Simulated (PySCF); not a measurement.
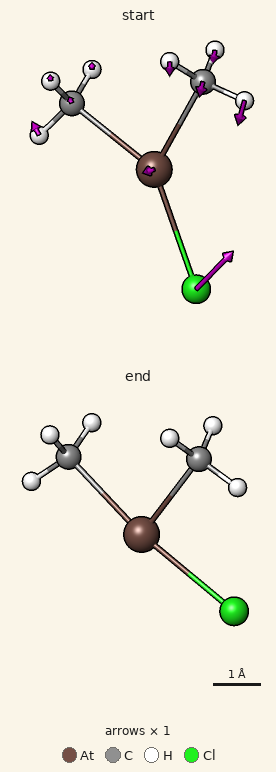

The structure of C2H6AtCl before (top) and after (bottom) a relaxation, at one scale. The purple arrows give the displacements, at their true length.

The picture is a ball-and-stick view, seen at a tilt.

The start is a saddle point found before, displaced along its imaginary mode.

The calculation used PySCF, RKS BP86, At def2-SVP with ECP60, C def2-SVP, H def2-SVP, Cl def2-SVP; non-relativistic Hamiltonian with scalar-relativistic core potentials; density fitting.

The input:
```
mol = gto.M(atom='''
At     0.04592     0.15338    -0.02641
C      2.36421     0.56857    -0.29608
H      2.50694     0.94552    -1.32398
H      2.65226     1.29927     0.47986
H      2.84270    -0.41842    -0.14153
C     -0.37851     2.49950    -0.34626
H     -0.04774     2.76932    -1.36637
H     -1.47781     2.60015    -0.23286
H      0.16604     3.05264     0.44040
Cl    -1.14861    -2.26923     0.44079''',
    basis={'At': 'def2-SVP', 'C': 'def2-SVP', 'H': 'def2-SVP', 'Cl': 'def2-SVP'},
    ecp={'At': 'def2-SVP'},
    charge=0, spin=0)
mf = dft.RKS(mol, xc='B88,P86')
mf.grids.atom_grid = (50, 194)  # f atoms: at least (60, 302), unpruned
mf = mf.density_fit()  # At def2-universal-JKFIT, C def2-universal-JKFIT, H def2-universal-JKFIT, Cl def2-universal-JKFIT
mf.conv_tol = 1e-08; mf.max_cycle = 55
mf.kernel(dm0)
# quasi-Newton relaxation in Cartesian coordinates to a largest gradient under 0.00045 Eh/bohr, steps kept in the point group
```

Command:
```bash
OMP_NUM_THREADS=2 python run.py
```

What changed between the two?

Cl10 moves most after the best rigid fit: 1.34 Å. Largest moves by element: Cl 1.34 Å, H 0.62 Å, C 0.38 Å, At 0.33 Å. Among the contacts that change: At1–C2 2.371 → 2.283 Å, At1–C6 2.406 → 2.384 Å, At1–Cl10 2.741 → 2.737 Å. Bond angles that change, for instance: C2–At1–Cl10 126.9° → 84.0°, C6–At1–Cl10 143.9° → 172.5°, At1–C2–H5 104.5° → 99.8°. Over 15 geometry steps the energy falls by 6.42 kcal/mol. Largest force component: 0.13 eV/Å at the start, 0.0059 eV/Å at the end.

Time and hardware: the PySCF run behind this (10 atoms in its input) took 53 s of wall time on 2 threads of Arm Neoverse V2. The host was shared with other jobs, which can slow a run.
